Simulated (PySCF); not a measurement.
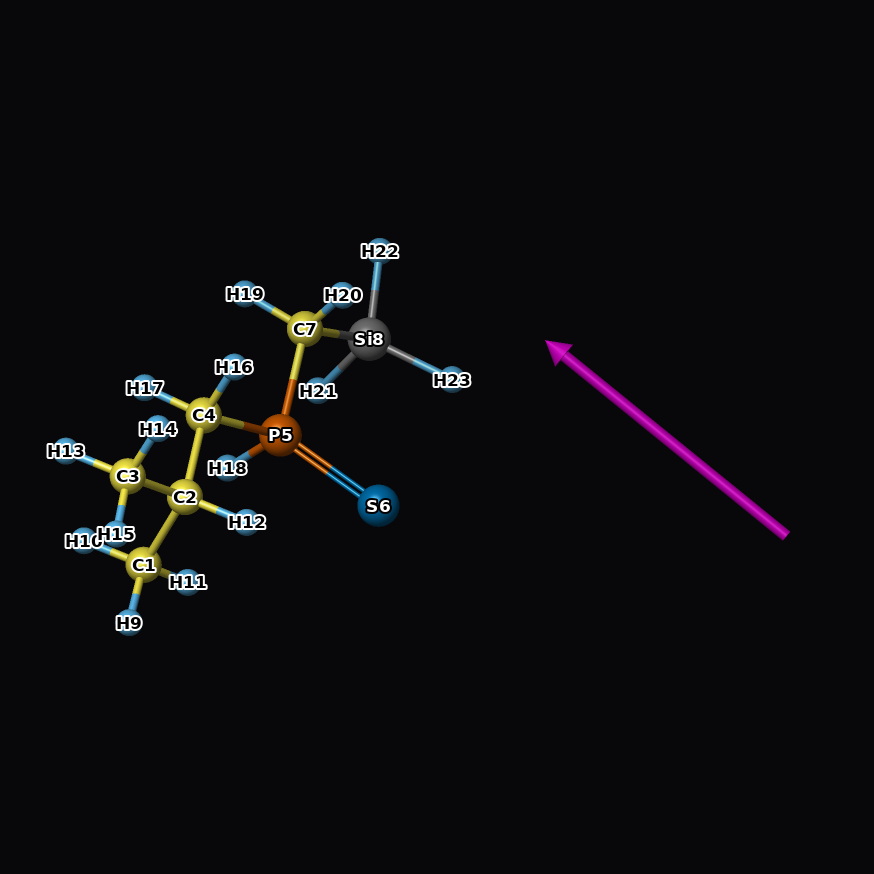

The arrow beside the molecule shows the direction of the dipole moment, from the negative to the positive end (its length means nothing). The computed structure is the end point of a GFN2-xTB optimisation. No frequency run is at hand to confirm it as a minimum. Method: PBE0/pcSseg-1, gas phase (PySCF 2.14.0).

How large is the dipole moment?

4.11 D; it points from the side of S6 to the side of H13 (the outermost atoms at the two ends).

The geometry is semi-empirical. Around P, Si such bond lengths and angles can be off by a tenth of an ångström or more and by several degrees, and values that hang on the shape move with them.

Cost: the PBE0/pcSseg-1 NMR shielding run behind this (23 atoms in its input) needed 58 s on one thread of Arm Neoverse V1, with a peak memory of 1.1 GiB. The host was shared, so the time is rough.
